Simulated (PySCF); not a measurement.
```csv
atom,x (Å),y (Å),z (Å)
O,-0.1099,-1.3301,-1.3436
C,-0.2128,-0.1754,-0.6050
C,1.1349,0.2144,0.0468
F,2.0528,0.4682,-0.8845
F,1.6240,-0.7669,0.8171
F,1.0362,1.3041,0.8120
C,-1.3124,-0.2603,0.4792
F,-0.9334,-0.9758,1.5447
F,-2.4086,-0.8390,-0.0087
F,-1.6654,0.9495,0.9231
H,0.0507,-2.1204,-0.7679
H,-0.4904,0.6392,-1.2894
O,0.2897,-3.3317,0.3982
Si,-0.6988,-4.6338,0.5719
H,0.9307,-3.1056,1.0692
H,-1.4980,-4.4682,1.7822
H,-1.4652,-4.5442,-0.6607
H,0.1252,-5.8377,0.6629
```

Geometry: GFN2-xTB.

These are results of PBE0-D3(BJ)/def2-SVP, SCF density, gas phase (PySCF 2.14.0), not measurements.

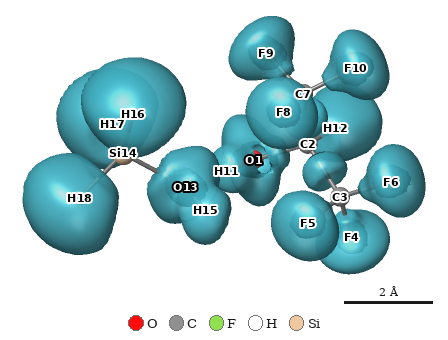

C3H2F6O···H4OSi (SMILES OC(C(F)(F)F)C(F)(F)F.O[SiH3]). Isosurface of the ELF at 0.75 (cyan), seen at a tilt. Only the valence region is drawn (cores and ρ < 0.01 e/Å³ removed).

### What do the ELF domains correspond to?

At this value the surface marks out two regions between bonded C–C atoms (shared pairs), four regions around hydrogen nuclei, six regions on F in which the atom's valence shell and bonds are merged and two joined regions spread over several atoms (H, O), in which their bonds and any lone pairs are merged. Along the contacts the grid gives the following. O13···H11 (1.70 Å): the ELF dips to about 0.15 between them (a closed-shell contact with the geometry of a hydrogen bond). C–F (1.33 Å): the ELF peaks at about 0.85 between the atoms; a shared but strongly polarised pair.

The PySCF run behind this (18 atoms in its input) took 69 s on one thread of Intel Xeon Platinum 8488C, with a peak memory of 0.73 GiB. The host was shared, so the time is rough.
